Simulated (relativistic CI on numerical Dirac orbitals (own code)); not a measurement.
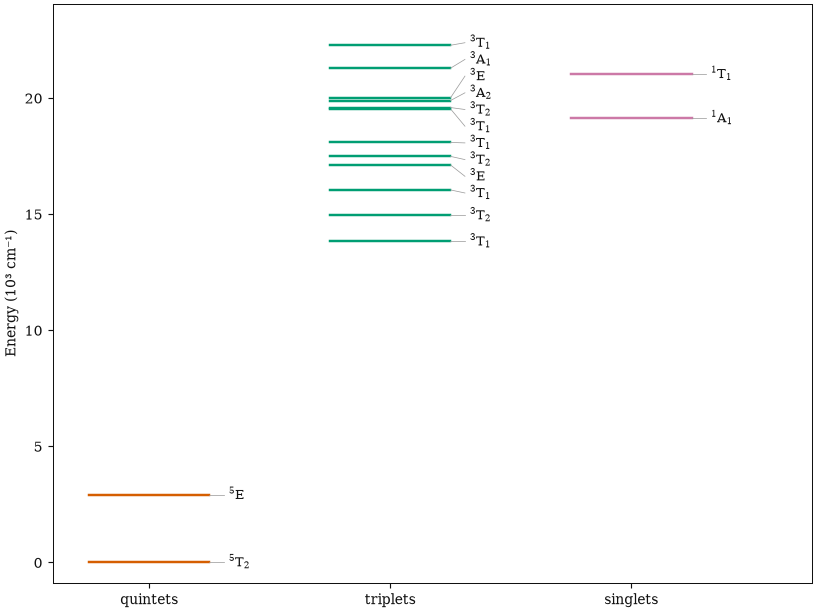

Terms of d⁴ with B = 620 and C = 3,200 cm⁻¹ in a field of Td symmetry with 10Dq = −2,900 cm⁻¹. Parametric ligand-field model of a d shell (Racah B and C, crystal field, no spin-orbit coupling), computed by exact diagonalisation.

What absorption bands follow from this ladder?

Answer. The ground term is ⁵T₂, high spin, with 2.0 electrons in the e pair. Lowest spin-allowed bands: ⁵E at 2,900 cm⁻¹. Lowest spin-forbidden terms: ³T₁ at 13,800 cm⁻¹ and ³T₂ at 14,900 cm⁻¹.
